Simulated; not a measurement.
# Single-point calculation of Sb

System: Sb (2 atoms in the cell).
Method: DFT, PBEsol, all-electron datasets made for the crystal.

The run did not end well. Figures and captions count atoms from 1; the log counts them from 0 in places.

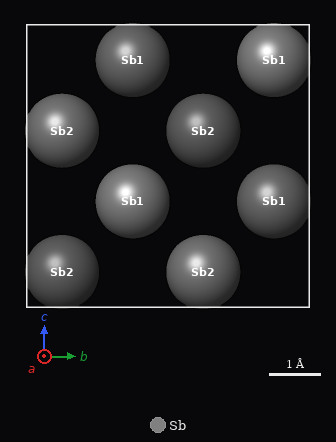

The input geometry (spheres-only view of the cell 4 times as large as that of the calculation, set on its symmetry axes, along the a axis; atoms are numbered from 1 in the order of the input). An atom can appear more than once, as a periodic image.

The input:
```yaml
crystal:
  lattice:
    - [0.0, 2.8137602788, 2.8137602788]
    - [2.8137602788, 0.0, 2.8137602788]
    - [2.8137602788, 2.8137602788, 0.0]
  atoms:
    - { symbol: Sb, position: [-0.125, -0.125, -0.125] }
    - { symbol: Sb, position: [0.125, 0.125, 0.125] }
  symmetry: { detect: false }
kpoints:
  mp_grid: { grid: [10, 10, 10] }
scf:
  occupations: { method: fermi_dirac, width: 0.1 }
  convergence: { dr2_threshold: 1.0e-05 }
hamiltonian:
  xc: pbesol
  pseudopotentials: { kind: all_electron, datasets: crystal }
output:
  forces: true
  stress: true
  eigenvalues: true
```

Machine: 1 thread of Intel Xeon (Sapphire Rapids), 64 GiB of memory available, shared host.

Run as:
```bash
dft run input.yaml --threads 1 --pin off --max-ram 2048MiB --backend cpu --events-out ev --progress --plain --runs-dir out
```

Output:
```
Warning: scf.convergence.dr2_threshold = 1e-5 eV is looser than this run's default, which is 1e-7 eV or tighter. The error in the forces grows as the threshold's square root, so leave the key out unless less accurate forces are enough
Warning: output.stress: scf.convergence.dr2_threshold = 1e-5 eV is looser than the 6.25e-8 eV advised for a printed stress on datasets or a basis made for the crystal, by an estimate of what a threshold leaves in their stress. Set scf.convergence.dr2_threshold to 6.25e-8 eV or tighter
hamiltonian.pseudopotentials.datasets: crystal makes datasets for this crystal and solves the spheres of its atoms anew in each pass: cutoff 340.0 eV, the density's 1360.0 eV; recipe 7643edb273be.33, for an error of 0.50 meV an atom under PBE, 1.0 meV for the cell; an energy difference from a run of another recipe may be off by several times the error for the cell, under r2SCAN by more, where some 0.1 meV an atom stays at smaller errors; Sb in spheres of 1.217 Å, 15 of its electrons in bands, 8 on its site; only band paths and densities of states list, in semicore columns, the levels of the semicore shells that are solved separately: 4s of Sb, 4p of Sb
Engine: dft, x86_64-unknown-linux-gnu
Pseudopotentials: kind: all_electron
Pseudopotential: Sb, paw, valence charge 23, recommended cutoff 340 eV (normal), crystal/all_electron/pbesol/scalar/gaussian/Sb, Koelling and Harmon's equation, gaussian nucleus
Functional definition: PBEsol
  exchange = pbesol_x
  correlation = pbesol_c
Crystal: 2 atoms, lattice volume = 44.554 Å³
Basis set: ecut = 340 eV, 609 PW (Γ), exchange–correlation on 48×48×48 points (8 copies of the dense FFT grid, shifted against one another)
Bands: 19, of which v1, the nominal top of the filled ones, is band 15 counted from 1 (14 counted from 0)
Symmetry: 1 space group operations
k-points: 504 of 1000 (time reversal used)
Non-local potential: Sb, projectors of the file, l = 0: 1, l = 1: 1, l = 2: 2
PAW form: soft (Blöchl's): semilocal exchange-correlation on the pseudo side does not see the compensation charge
PAW one-centre angular grid: Sb, 590 points (default); XC on its mesh's 1823 points in the sphere
Initial density: superposition of atomic densities (neutral atoms: chi_scale 0, normalization atom)
Initial wavefunctions: pseudopotential atomic-orbital guess
Functional: x = pbesol(κ = 0.804, μ = 0.12345679012345678), c = pbesol(β = 0.046)
iter 1 solved again at ethr=7.94e-4 eV; its pass at ethr=1.00e-1 eV (dr2=2.38e-1 eV) is discarded
SCF iter   1: F=—  HF=-352578.126944 eV  |F-HF|=—  |Δ(HF+E_count)|=         —  Δρ=2.74e-2  dr2=2.49e-1  ethr=7.94e-4  ⟨swp⟩=4.3  Hψ=53817  notcnv=0
preconditioner: auto → Kerker (q_TF=auto, 2.554 Å⁻¹)  [metal: Δε(μ)=0.064 eV  Ē_g=11.049 eV  σ=0.100 eV  W_gap=0.16  n_scr=14 (ndim 8)  ℏωp=17.6 eV  f_vac=0.000  D(μ)=0.86/eV (n_scr^D=0)]
SCF iter   2: F=—  HF=-352578.066385 eV  |F-HF|=—  |Δ(HF+E_count)|=   6.06e-2  Δρ=1.85e-2  dr2=1.11e-1  ethr=7.94e-4  ⟨swp⟩=2.0  Hψ=17722  notcnv=0  defer=9
iter 3 solved again at ethr=1.80e-5 eV; its pass at ethr=3.71e-4 eV (dr2=5.40e-3 eV) is discarded
SCF iter   3: F=—  HF=-352578.014907 eV  |F-HF|=—  |Δ(HF+E_count)|=   5.15e-2  Δρ=3.45e-3  dr2=5.38e-3  ethr=1.80e-5  ⟨swp⟩=2.2  Hψ=40321  notcnv=0  defer=11
SCF iter   4: F=—  HF=-352578.013465 eV  |F-HF|=—  |Δ(HF+E_count)|=   1.44e-3  Δρ=1.67e-3  dr2=1.28e-3  ethr=1.79e-5  ⟨swp⟩=3.0  Hψ=18445  notcnv=0
SCF iter   5: F=—  HF=-352578.013529 eV  |F-HF|=—  |Δ(HF+E_count)|=   6.35e-5  Δρ=6.71e-4  dr2=3.04e-4  ethr=4.28e-6  ⟨swp⟩=3.0  Hψ=25660  notcnv=0
SCF iter   6: F=—  HF=-352578.013406 eV  |F-HF|=—  |Δ(HF+E_count)|=   1.23e-4  Δρ=2.14e-4  dr2=3.80e-5  ethr=1.01e-6  ⟨swp⟩=3.0  Hψ=20265  notcnv=0
```

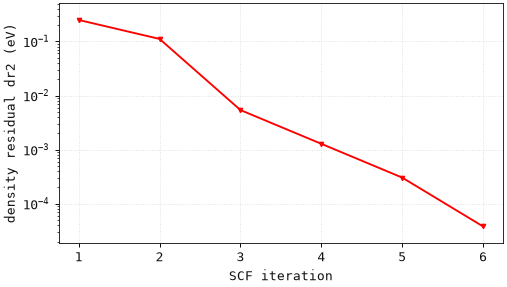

Convergence of the self-consistent field: density residual dr2 against the SCF iteration. The run ended after 6 iterations.

What the run reported:

| quantity | value |
| --- | --- |
| outcome | stopped at the time limit |
| space group (tolerance 0.01 Å) | Fd-3m (227) |
| wall time | 2 min |
| peak memory | 2 GiB |

Settings chosen away from the usual ones: crystal.symmetry = {"detect": false}, scf.convergence.dr2_threshold = 1e-05. The run was cut off by its time limit, so the output is incomplete. Warnings of the run: the SCF threshold is loose for the printed forces; the SCF threshold is looser than advised for the printed stress.
